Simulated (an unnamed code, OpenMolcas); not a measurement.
# From SiH3(CH3) to Si(CH3)F3: predicting a member

Gas-phase molecules. On one Si centre that keeps CH3, n of the H ligands are replaced by F. The dipole moment y in D at wB97M-V/def2-TZVPP. Shapes: PBE0-D4/def2-TZVP. Programs: unnamed code, OpenMolcas 26.06.

```
  molecule  n  y (D)
 SiH3(CH3)  0   0.81
SiH2(CH3)F  1   1.70
SiH(CH3)F2  2      ?
 Si(CH3)F3  3   2.35
```

Fit y = c + s·n to the known rows and predict SiH(CH3)F2.


1. Means of the 3 rows: n = 1.33333, y = 1.620.
2. Σ(Δn)² = 4.6667, Σ(Δn·Δy) = 2.27, so the slope is 2.27/4.6667 = 0.48643.
3. Intercept: 1.620 − (0.48643) × 1.33333 = 0.971. The largest residual of the fit is 0.24.
4. SiH(CH3)F2: 0.971 + (0.48643) × 2 = 1.94 D.

The run gave 2.10 D, so the prediction is off by -0.16 D, within the largest residual. The step per swap drifts from +0.89 to +0.25 D. Other levels give for SiH(CH3)F2: r2SCAN-D4/def2-TZVPP 2.09; B3LYP/6-31G* (Cartesian functions) 2.05; B3LYP-D4/def2-TZVPP 2.12 D.

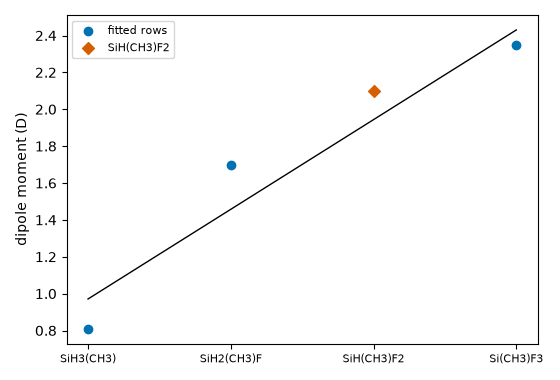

The fitted line, with the withheld member.
